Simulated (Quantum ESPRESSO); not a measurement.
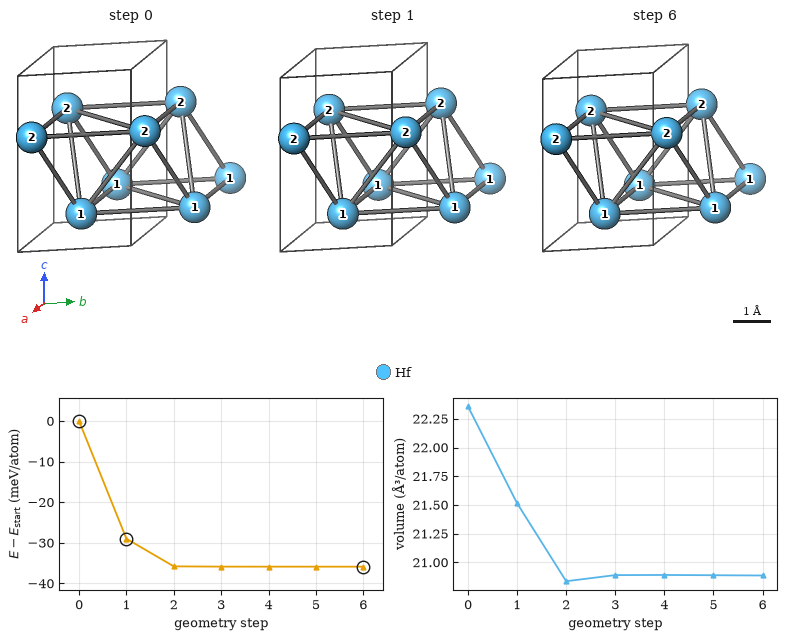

Frames of a relaxation of a crystal of Hf (a generated structure, set up in P6_3/mmc), marked on the history of the run. A ball-and-stick model of the cell of the calculation, repeated 2 × 2 × 1 with one cell outlined, seen slightly off an axis.

The run lets cell and atoms move.

Level of theory: Kohn-Sham DFT of a periodic cell, LDA, GBRV 1.5 LDA (Quantum ESPRESSO 7.5).

Input file:
```
&CONTROL
  calculation = 'vc-relax'
  prefix = 'pwscf'
  outdir = './tmp'
  pseudo_dir = './pseudo'
  tprnfor = .true.
  tstress = .true.
  disk_io = 'low'
  nstep = 40
  forc_conv_thr = 0.0004
  etot_conv_thr = 1d-05
/
&SYSTEM
  ibrav = 0
  nat = 2
  ntyp = 1
  ecutwfc = 45
  ecutrho = 360
  nbnd = 19
  occupations = 'smearing'
  smearing = 'gaussian'
  degauss = 0.00734986
/
&ELECTRONS
  conv_thr = 4d-10
  electron_maxstep = 120
  mixing_beta = 0.5
/
&IONS
  ion_dynamics = 'bfgs'
/
&CELL
  cell_dynamics = 'bfgs'
  press = 0
  press_conv_thr = 0.3
/
ATOMIC_SPECIES
Hf   178.4900 hf_lda_v1.uspp.F.UPF
CELL_PARAMETERS angstrom
   3.1975000000    0.0000000000    0.0000000000
  -1.5987500000    2.7691162286    0.0000000000
   0.0000000000    0.0000000000    5.0500000000
ATOMIC_POSITIONS crystal
Hf     0.3333333333    0.6666666667    0.2500000000
Hf     0.6666666667    0.3333333333    0.7500000000
K_POINTS automatic
21 21 12 0 0 0
```

Run as
```bash
OMP_NUM_THREADS=1 pw.x -in pw.in > pw.out
```

Describe the path.

Over 6 geometry steps the energy falls by 35.9 meV per atom. All forces vanish by symmetry, so only the cell relaxes. The pressure goes from −7.49 to 0.00 GPa. No atom moves by more than 0.005 Å relative to the cell. Cell: a = b 3.197 → 3.124 Å (−2.3 %), c 5.050 → 4.944 Å (−2.1 %). Volume −6.6 %. Near-neighbour distances that change, for instance: Hf1–Hf1 3.197 → 3.124 Å, Hf1–Hf2 3.128 → 3.060 Å. The space group stays P6_3/mmc (No. 194). From step 0 to 1: volume −3.8 %, energy −29.0 meV per atom. From step 1 to 6: volume −2.9 %, energy −6.9 meV per atom.

| step | E − E(0), meV/atom | pressure, GPa | volume, Å³/atom |
| --- | --- | --- | --- |
| 0 | 0.00 | -7.49 | 22.357 |
| 1 | -28.98 | -3.47 | 21.515 |
| 2 | -35.79 | 0.31 | 20.836 |
| 3 | -35.85 | -0.01 | 20.890 |
| 4 | -35.86 | -0.02 | 20.891 |
| 5 | -35.86 | -0.01 | 20.889 |
| 6 | -35.86 | 0.00 | 20.886 |

Time and hardware: a run of the LDA cell relaxation behind this (2 atoms in its input) took 23 min of wall time on one thread of AMD EPYC 7571. The host was shared, so the time is rough.
